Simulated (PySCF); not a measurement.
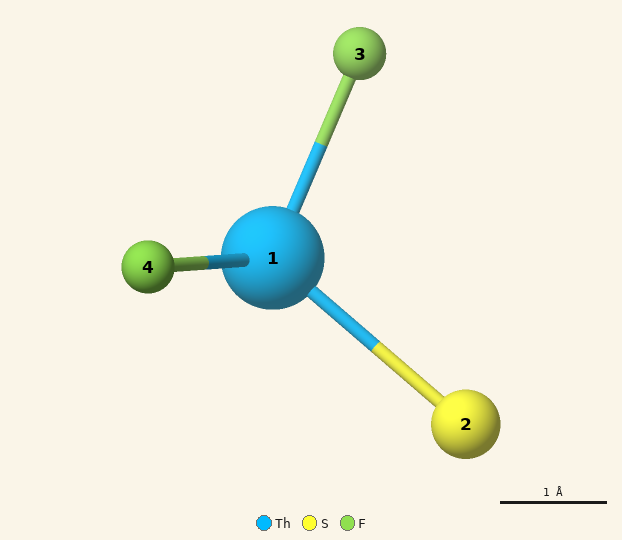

Orthographic view with a scale bar. Charge 0, singlet. The geometry was computed by an optimisation with PBE/RSC97/def2-SVP with core potentials.

Give an XYZ file in the frame of the picture: x to the right, y up, z towards the viewer, origin at the mean of the atomic positions.

```xyz
4
ThSF2
Th  -0.37  -0.07  -0.51
S    1.46  -1.64  -0.23
F    0.45   1.86  -0.49
F   -1.54  -0.15   1.23
```

The search tried a few shapes and spins; others may lie lower.

Cost: the run behind this (4 atoms in its input) took 2.1 min of wall time on 2 threads of Arm Neoverse V2. The host was shared, so the time is rough.
